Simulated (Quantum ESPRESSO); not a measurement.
# Fields calculation, with input and output: InH₂I

InH₂I (4 atoms in the cell), computed with Kohn-Sham DFT of a periodic cell, HCTH, GBRV 1.5 PBE (Quantum ESPRESSO 7.5).

The run did not end well.

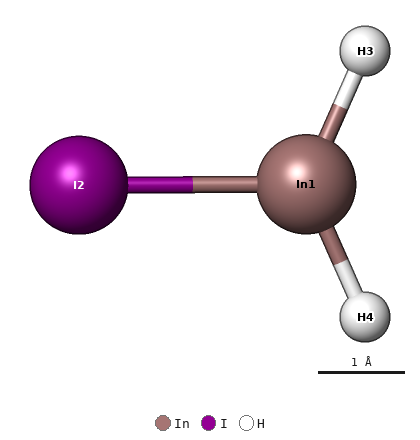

Fig. 1: The structure as given in the input (ball-and-stick view of the molecule without its box, seen on its broad side; atoms are numbered from 1 in the order of the input).

Input file:
```
&CONTROL
  calculation = 'scf'
  prefix = 'pwscf'
  outdir = './tmp'
  pseudo_dir = './pseudo'
  tprnfor = .true.
  disk_io = 'low'
/
&SYSTEM
  ibrav = 0
  celldm(1) = 8
  nat = 4
  ntyp = 3
  ecutwfc = 56
  ecutrho = 448
  nbnd = 18
  input_dft = 'XC-000I-000I-162L-000I-000I-000I'
  occupations = 'fixed'
/
&ELECTRONS
  conv_thr = 8d-10
  electron_maxstep = 120
  mixing_beta = 0.5
/
ATOMIC_SPECIES
In   114.8180 in_pbe_v1.4.uspp.F.UPF
I    126.9045 i_pbe_v1.uspp.F.UPF
H      1.0080 h_pbe_v1.4.uspp.F.UPF
CELL_PARAMETERS alat
  3.0708049525169   0.0000000000000   0.0000000000000
  0.0000000000000   2.8345891869387   0.0000000000000
  0.0000000000000   0.0000000000000   2.5983734213604
ATOMIC_POSITIONS crystal
In     0.4314500000    0.5080375000    0.5029772700
I      0.6247038500    0.5323458300    0.5815863600
H      0.3772961500    0.3830125000    0.5406772700
H      0.3856423100    0.6204875000    0.4245954500
K_POINTS gamma
```

Command:
```bash
OMP_NUM_THREADS=1 pw.x -in pw.in > pw.out
```

Output:
```
This program is part of the open-source Quantum ESPRESSO suite
     for quantum simulation of materials; please cite
         "P. Giannozzi et al., J. Phys.:Condens. Matter 21 395502 (2009);
         "P. Giannozzi et al., J. Phys.:Condens. Matter 29 465901 (2017);
         "P. Giannozzi et al., J. Chem. Phys. 152 154105 (2020);
          URL
     in publications or presentations arising from this work. More details at

     IMPORTANT: XC functional enforced from input :
     Exchange-correlation= XC-000I-000I-162L-000I-000I-000I
                           (   0   0   0 162   0   0   0)
     Any further DFT definition will be discarded
     Please, verify this is what you really want

     gamma-point specific algorithms are used

     G-vector sticks info
     --------------------
     sticks:   dense  smooth     PW     G-vecs:    dense   smooth      PW
     Sum       19861    9925   2477              1854345   655687   81985

     Using Slab Decomposition

     bravais-lattice index     =            0
     lattice parameter (alat)  =       8.0000  a.u.
     unit-cell volume          =   11580.1420 (a.u.)^3
     number of atoms/cell      =            4
     number of atomic types    =            3
     number of electrons       =        22.00
     number of Kohn-Sham states=           18
     kinetic-energy cutoff     =      56.0000  Ry
     charge density cutoff     =     448.0000  Ry
     scf convergence threshold =      8.0E-10
     mixing beta               =       0.5000
     number of iterations used =            8  plain     mixing
     Exchange-correlation= XC-000I-000I-162L-000I-000I-000I
                           (   0   0   0 162   0   0   0)

     celldm(1)=   8.000000  celldm(2)=   0.000000  celldm(3)=   0.000000
     celldm(4)=   0.000000  celldm(5)=   0.000000  celldm(6)=   0.000000

     crystal axes: (cart. coord. in units of alat)
               a(1) = (   3.070805   0.000000   0.000000 )
               a(2) = (   0.000000   2.834589   0.000000 )
               a(3) = (   0.000000   0.000000   2.598373 )

     reciprocal axes: (cart. coord. in units 2 pi/alat)
               b(1) = (  0.325648  0.000000  0.000000 )
               b(2) = (  0.000000  0.352785  0.000000 )
               b(3) = (  0.000000  0.000000  0.384856 )

     PseudoPot. # 1 for In read from file:
     in_pbe_v1.4.uspp.F.UPF
     Pseudo is Ultrasoft + core correction, Zval = 13.0
     Generated by new atomic code, or converted to UPF format
     Using radial grid of  889 points,  6 beta functions with:
                l(1) =   0
                l(2) =   0
                l(3) =   1
                l(4) =   1
                l(5) =   2
                l(6) =   2
     Q(r) pseudized with  6 coefficients,  rinner =    1.400   1.400   1.400
                                                       1.400   1.400

     PseudoPot. # 2 for I  read from file:
     i_pbe_v1.uspp.F.UPF
     Pseudo is Ultrasoft + core correction, Zval =  7.0
     Generated by new atomic code, or converted to UPF format
     Using radial grid of  893 points,  6 beta functions with:
                l(1) =   0
                l(2) =   0
                l(3) =   1
                l(4) =   1
                l(5) =   2
                l(6) =   2
     Q(r) pseudized with  8 coefficients,  rinner =    1.500   1.500   1.500
                                                       1.500   1.500

     PseudoPot. # 3 for H  read from file:
     h_pbe_v1.4.uspp.F.UPF
     Pseudo is Ultrasoft, Zval =  1.0
     Generated by new atomic code, or converted to UPF format
     Using radial grid of  615 points,  2 beta functions with:
                l(1) =   0
                l(2) =   0
     Q(r) pseudized with  8 coefficients,  rinner =    0.700

     atomic species   valence    mass     pseudopotential
     In               13.00   114.81800     In( 1.00)
     I                 7.00   126.90450     I ( 1.00)
     H                 1.00     1.00800     H ( 1.00)

     No symmetry found

   Cartesian axes

     site n.     atom                  positions (alat units)
         1        In     tau(   1) = (   1.3248988   1.4400776   1.3069228  )
         2        I      tau(   2) = (   1.9183437   1.5089817   1.5111785  )
         3        H      tau(   3) = (   1.1586029   1.0856831   1.4048814  )
         4        H      tau(   4) = (   1.1842323   1.7588272   1.1032575  )

     number of k points=     1
                       cart. coord. in units 2pi/alat
        k(    1) = (   0.0000000   0.0000000   0.0000000), wk =   2.0000000

     Dense  grid:   927173 G-vectors     FFT dimensions: ( 180, 160, 144)

     Smooth grid:   327844 G-vectors     FFT dimensions: ( 120, 120, 100)

     WARNING: libxc functional with ID  162 depends
      on external parameters: check the user_guide of
      QE if you need to modify them or to check their
      default values.

     Initial potential from superposition of free atoms

     starting charge      20.4999, renormalised to      22.0000

     negative rho (up, down):  4.070E-03 0.000E+00
     Starting wfcs are   15 randomized atomic wfcs +    3 random wfcs

     Self-consistent Calculation

     iteration #  1     ecut=    56.00 Ry     beta= 0.50
     Davidson diagonalization with overlap
     ethr =  1.00E-02,  avg # of iterations =  9.0

     negative rho (up, down):  1.647E-03 0.000E+00

     total energy              =    -203.98814561 Ry
     estimated scf accuracy    <       1.44871788 Ry

     iteration #  2     ecut=    56.00 Ry     beta= 0.50
     Davidson diagonalization with overlap
     ethr =  6.59E-03,  avg # of iterations =  2.0

     negative rho (up, down):  8.453E-04 0.000E+00

     total energy              =    -204.40340712 Ry
     estimated scf accuracy    <       0.07561285 Ry

     iteration #  3     ecut=    56.00 Ry     beta= 0.50
     Davidson diagonalization with overlap
     ethr =  3.44E-04,  avg # of iterations =  6.0

     negative rho (up, down):  5.373E-04 0.000E+00

     total energy              =    -204.41526276 Ry
     estimated scf accuracy    <       0.00557685 Ry

     iteration #  4     ecut=    56.00 Ry     beta= 0.50
     Davidson diagonalization with overlap
     ethr =  2.53E-05,  avg # of iterations = 17.0

     negative rho (up, down):  4.535E-04 0.000E+00

     total energy              =    -204.41577258 Ry
     estimated scf accuracy    <       0.00099171 Ry

     iteration #  5     ecut=    56.00 Ry     beta= 0.50
     Davidson diagonalization with overlap
     ethr =  4.51E-06,  avg # of iterations =  8.0

     negative rho (up, down):  4.215E-04 0.000E+00

     total energy              =    -204.41584415 Ry
     estimated scf accuracy    <       0.00005316 Ry

     iteration #  6     ecut=    56.00 Ry     beta= 0.50
     Davidson diagonalization with overlap
     ethr =  2.42E-07,  avg # of iterations =  6.0
```

What the run reported:

- outcome: stopped at the time limit
- hardware: 1 thread of AMD EPYC (Zen 3), 189 GiB of memory available, shared host
- wall time: 6.9 min
- peak memory: 3.1 GiB

Diagnosis:

The run was cut off by its time limit, so the output is incomplete. Further notes kept with the run: potentials made for another functional. Notes on the run: negative rho. Points of doubt noted for this run: potentials made for another functional.
